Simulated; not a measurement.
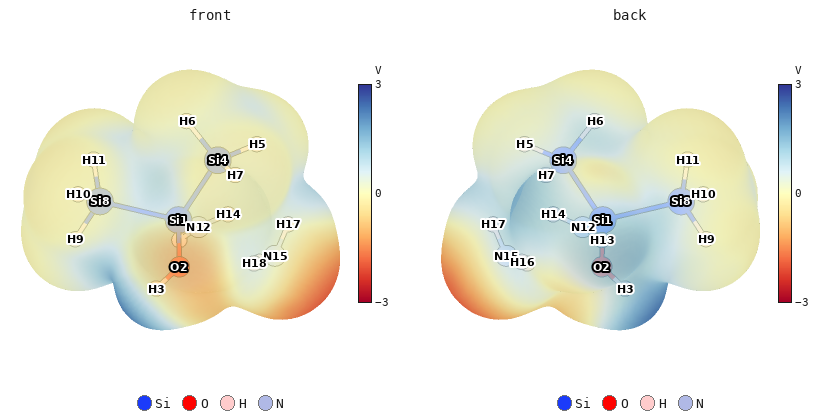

*H9NOSi3···NH3. The molecular electrostatic potential painted on the density surface at 0.001 e/bohr³, seen from the front and from behind; red is negative and blue positive.*

Not at a stationary point (largest force 1.1 eV/Å).

All numbers below come from RHF/def2-SVP.

```xyz
18

Si   -0.1261   -0.0589    0.0102
O    -0.2654    0.0202    1.6779
H    -1.0822    0.3284    2.0344
Si    2.1543    0.0476   -0.6081
H     2.5570   -1.1680   -1.3621
H     2.3783    1.2221   -1.4907
H     3.0263    0.1815    0.5829
Si   -1.2770    1.8712   -0.7812
H    -2.7141    1.8047   -0.3874
H    -0.7159    3.1256   -0.2146
H    -1.2161    1.9589   -2.2638
N    -0.8990   -1.4115   -0.7386
H    -1.8797   -1.4357   -0.9386
H    -0.4076   -2.1831   -1.1505
N     1.1841   -2.4436    1.3836
H     0.2916   -2.5673    0.9527
H     1.9429   -2.4674    0.7285
H     1.1977   -1.6089    1.9738
```

> Which sites attract a positive test charge, and which a negative one?

A positive charge is drawn to the negative regions and a negative charge to the positive ones. The most negative region (about −1.8 V) lies over N15, the most positive (about +2.2 V) over H3. N15 is a likely acceptor of a hydrogen bond.

Time and hardware: a run of the calculation behind this (18 atoms in its input) took 33 s on 4 threads of Arm Neoverse V2, with a peak memory of 0.47 GiB. The command was `dft run input.yaml --threads 4 --pin off --max-ram 5120MiB --backend cpu --events-out ev --progress --plain --runs-dir out`. The host was shared with other jobs. The program was a development build.
